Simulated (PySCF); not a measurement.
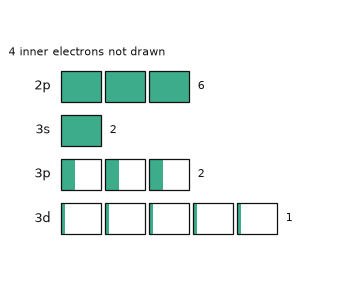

Figure 1. The outer shells of the nominal configuration: a box for each of the 2l + 1 orbitals, shaded by the share of the shell that is filled, with the electron count at the right.

Atomic calculation for P

System: P, configuration 1s2 2s2 2p6 3s2 3p2 3d1, multiplicity 4.
Method: unrestricted LDA, aug-cc-pV(T+d)Z, non-relativistic, point nucleus (PySCF).

**The input**
```python
from pyscf import gto, scf, dft, mp, cc
import basis_set_exchange as bse
mol = gto.M(atom="P 0 0 0", charge=0, spin=3, symmetry="D2h",
            basis=gto.basis.parse(bse.get_basis("aug-cc-pV(T+d)Z", elements=["P"], fmt="nwchem")))
mf = dft.UKS(mol, xc="LDA,VWN")
mf.irrep_nelec = {'Ag': (4, 3), 'B1u': (1, 1), 'B2u': (2, 1), 'B3u': (2, 1)}
mf.kernel()
```

The script is an equivalent of what the driver set up; the driver started from orbitals of its own, so the log can be shorter than this script's would be, and it computed the properties (radii, ⟨L²⟩, response) afterwards. It held the occupations shell by shell, which the script's counts by irreducible representation don't always enforce.

Hardware: 1 CPU thread, shared host.

**Log (extracts)**
```
damping factor = 0
level_shift factor = 0
DIIS = <class 'pyscf.scf.diis.CDIIS'>
diis_start_cycle = 1
diis_space = 10
diis_damp = 0
SCF conv_tol = 1e-09
SCF conv_tol_grad = None
number electrons alpha = 9  beta = 6
XC functionals = LDA,VWN
    P. A. M. Dirac.,  Math. Proc. Cambridge Philos. Soc. 26, 376 (1930)
    F. Bloch.,  Z. Phys. 57, 545 (1929)
    S. H. Vosko, L. Wilk, and M. Nusair.,  Can. J. Phys. 58, 1200 (1980)
cycle= 1 E= -339.671327041561  delta_E= -0.00985  |g|= 0.0428  |ddm|= 0.407
cycle= 2 E= -339.671656807119  delta_E= -0.00033  |g|= 0.0109  |ddm|= 0.134
cycle= 3 E= -339.671708658721  delta_E= -5.19e-05  |g|= 0.00224  |ddm|= 0.0389
cycle= 4 E= -339.671711730379  delta_E= -3.07e-06  |g|= 5.68e-05  |ddm|= 0.00587
cycle= 5 E= -339.671711730642  delta_E= -2.63e-10  |g|= 4.46e-06  |ddm|= 0.000343
converged SCF energy = -339.671711730642  <S^2> = 3.750481  2S+1 = 4.0002405
```

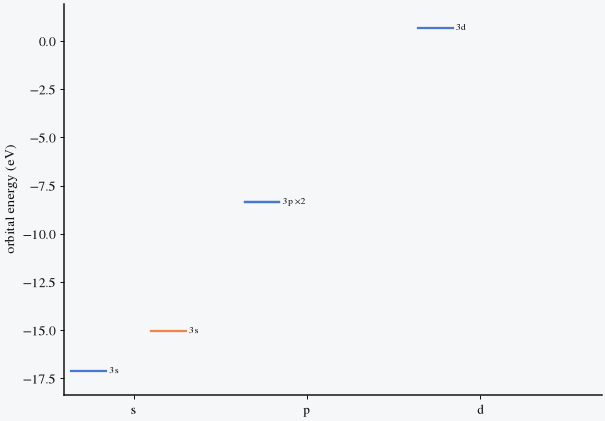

Figure 2. Orbital energies of the mean field, from the top down to −17.1 eV, by angular momentum, α spin at the left of each column and β at the right; ×n counts the orbitals under one label. Empty levels that the record names by l alone aren't drawn. The highest filled orbital is 3d α at 0.695 eV, the lowest empty one p α at −8.43 eV. A filled level above zero isn't a property of the atom (see the remarks).

**Key numbers**

| quantity | value |
| --- | --- |
| outcome | converged; a filled orbital lies above zero |
| total energy | −339.671712 hartree |
| kinetic energy | 339.467510 hartree |
| ⟨S²⟩ | 3.750 |
| ⟨L²⟩ | 7.98 |
| SCF iterations | 5 |

**Remarks**

The highest filled orbital (3d, 0.695 eV) lies above zero. Either the basis lacks functions of the right size for that shell or the functional's self-interaction leaves it unbound, so its level and radius depend on the basis and aren't properties of the atom. The driver held the occupations shell by shell, and empty p and s levels lie below the filled 3d. The script shown fixes the counts by irreducible representation only, so by itself it can fall to another configuration. This is not the ground configuration of the species. ⟨L²⟩ departs from that of the intended term, so the determinant mixes terms.
